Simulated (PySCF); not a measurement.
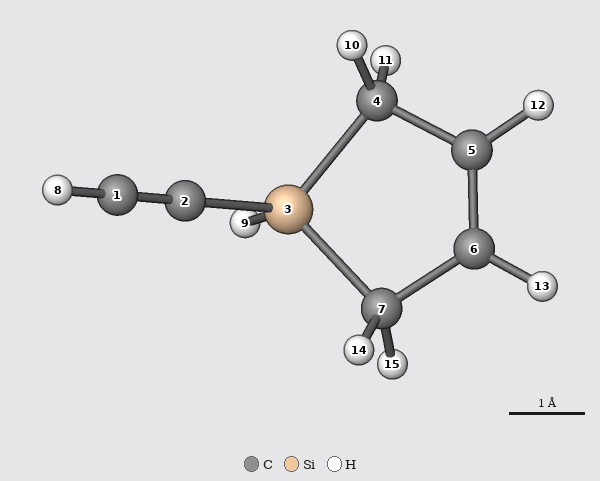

Fig. 1: The structure (ball-and-stick view, seen at a tilt; atoms are numbered from 1 in the order of the input). Bond lengths as drawn: C–C 1.22 to 1.51 Å, C–H 1.08 to 1.10 Å, C–Si 1.84 to 1.90 Å and H–Si 1.49 Å.

## Excited-state calculation, with input and output: C6H8Si

System: C6H8Si.
Method: TDDFT B3LYP/def2-SVPD, vertical, gas phase, core orbitals frozen in the response (PySCF 2.14.0).

The geometry comes from this level: PBE0-D3(BJ)/def2-SVP. It belongs to a series of runs on one base structure; here: H on Si replaced by ethynyl.

**Input**
```
{"job": {"kind": "uv", "xc": "B3LYP", "basis": "def2-SVPD", "ip": true}, "charge": 0, "multiplicity": 1}
C      3.291592    -0.653293    -0.173102
C      2.135817    -0.413274    -0.471475
Si     0.386025    -0.051634    -0.903675
C     -0.826852    -1.275346    -0.106953
C     -1.639637    -0.381954     0.793637
C     -1.378376     0.932966     0.832122
C     -0.275252     1.496305    -0.025707
H      4.313796    -0.862858     0.088418
H      0.288940     0.011687    -2.391951
H     -0.308371    -2.067278     0.459971
H     -1.459380    -1.792028    -0.849279
H     -2.435465    -0.813552     1.411217
H     -1.956069     1.601068     1.480934
H      0.499998     1.996068     0.579896
H     -0.652513     2.257194    -0.730620
```

The first line tells a small driver script what to run in PySCF; the rest is the geometry in Å.

Run as:
```bash
OMP_NUM_THREADS=1 python <driver script> task.json out
```

**The program's output**
```
coarse grid: 13104 points
cycle   1  E = -522.4878433248  dE =  6.698e-01  |g| = 5.174e-01  |ddm| = 9.408e+00
cycle   2  E = -522.4469692201  dE =  4.087e-02  |g| = 6.385e-01  |ddm| = 2.412e+00
cycle   3  E = -522.5555843541  dE = -1.086e-01  |g| = 1.603e-01  |ddm| = 1.156e+00
cycle   4  E = -522.5615510800  dE = -5.967e-03  |g| = 6.022e-02  |ddm| = 2.545e-01
cycle   5  E = -522.5624563119  dE = -9.052e-04  |g| = 1.530e-02  |ddm| = 1.202e-01
cycle   6  E = -522.5625192133  dE = -6.290e-05  |g| = 3.147e-03  |ddm| = 4.057e-02
cycle   7  E = -522.5625222372  dE = -3.024e-06  |g| = 4.660e-04  |ddm| = 7.773e-03
final grid: 122152 points
cycle   8  E = -522.6495851189  dE = -2.856e-05  |g| = 4.218e-03  |ddm| = 1.208e-01
cycle   9  E = -522.6495819337  dE =  3.185e-06  |g| = 5.440e-03  |ddm| = 2.230e-02
cycle  10  E = -522.6495902007  dE = -8.267e-06  |g| = 3.467e-04  |ddm| = 1.243e-02
cycle  11  E = -522.6495902342  dE = -3.349e-08  |g| = 1.252e-04  |ddm| = 1.193e-03
cycle  12  E = -522.6495902384  dE = -4.254e-09  |g| = 3.888e-05  |ddm| = 2.991e-04
cycle  13  E = -522.6495902387  dE = -2.547e-10  |g| = 2.329e-05  |ddm| = 1.028e-04
```

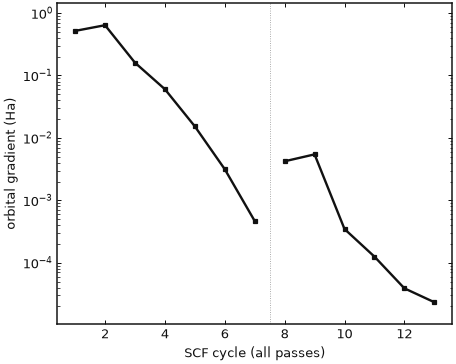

Fig. 2: Convergence of the self-consistent field: orbital gradient against the SCF cycle. The dotted line marks the change from a coarse to the final integration grid. The first 7 cycles use a coarse grid, the final grid takes over at cycle 8, and the field converges after 13 cycles in all.

```
converged SCF energy = -522.6495902387

Static polarisability (au): isotropic 92.936, principal 76.666 89.944 112.197

Singlet excitations
state   eV       nm        f      main configurations
  1   5.8634    211.5   0.00033   H->L 0.98
  2   5.9161    209.6   0.00094   H->L+1 0.98
  3   5.9280    209.2   0.00001   H-2->L 0.53, H-1->L+1 0.37
  4   6.0825    203.8   0.00056   H-1->L+1 0.51, H-2->L 0.40
  5   6.0906    203.6   0.01001   H-1->L 0.51, H-2->L+1 0.41
  6   6.6269    187.1   0.00293   H->L+3 0.89, H->L+4 0.08
  7   6.8028    182.3   0.00056   H-1->L+2 0.90
  8   6.9200    179.2   0.15231   H->L+2 0.83
  9   7.1782    172.7   0.00256   H-2->L+2 0.93
 10   7.1853    172.6   0.00376   H->L+4 0.82, H->L+5 0.09

Triplet excitations (Tamm-Dancoff, eV): 4.3354 4.8940 5.3221 5.3230
Vertical ionisation energy (delta-SCF) = 9.1167 eV
```

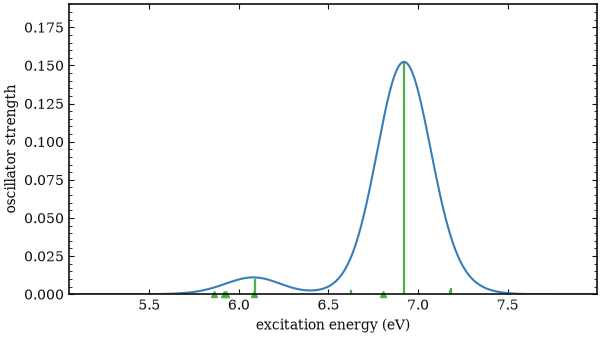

Fig. 3: Computed excitations as sticks (degenerate states added up, dark ones marked on the axis), with a Gaussian envelope of 0.35 eV full width at half maximum, scaled to the tallest. Of the 10 states the lowest lies at 5.86 eV (f = 0.000); the strongest line is at 6.92 eV, or 179 nm (f = 0.152).

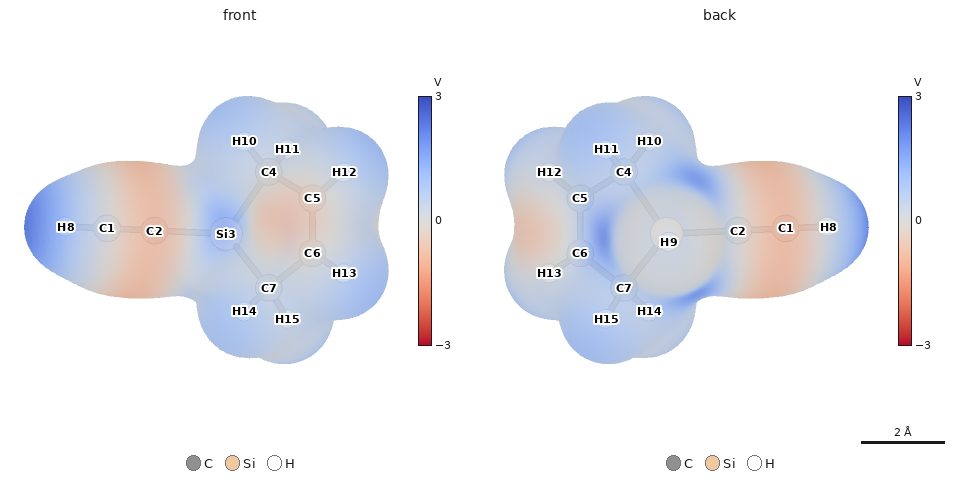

Fig. 4: The electrostatic potential painted on the density surface at 0.004 e/bohr³, seen face on and from behind; the colour scale runs from red (negative) to blue (positive). Its dipole moment is 0.35 D.

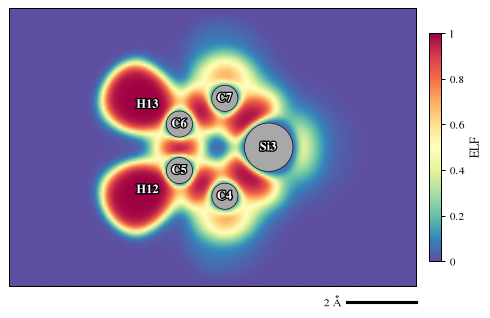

Fig. 5: Electron localisation function on the plane of atoms Si3, C4 and C5. Grey discs, where drawn, cover atomic cores. Atoms in the plane: Si, C and H. C–H (1.10 Å): the ELF climbs to about 1 towards the hydrogen, as it does in any bond to H (a covalent bond by its length). C–C (1.34 Å): the ELF peaks at about 0.95 between the atoms (a double or triple bond). C–Si (1.90 Å): the ELF peaks at about 0.95 between the atoms (localised, shared-pair bonding).

**Results in brief**

```json
{"quantity": "outcome", "value": "converged"}
{"quantity": "total energy", "value": "−522.649590 hartree"}
{"quantity": "HOMO", "value": "−6.93 eV"}
{"quantity": "LUMO", "value": "−0.29 eV"}
{"quantity": "dipole moment", "value": "0.35 D"}
{"quantity": "mean polarisability", "value": "92.94 a.u."}
{"quantity": "vertical ionisation energy", "value": "9.12 eV"}
{"quantity": "lowest singlet excitation", "value": "5.86 eV"}
{"quantity": "hardware", "value": "1 CPU thread, shared host"}
{"quantity": "wall time", "value": "3.9 min"}
{"quantity": "peak memory", "value": "0.86 GiB"}
```

Hardware: one thread of Arm Neoverse V2. The machine was shared with other jobs.
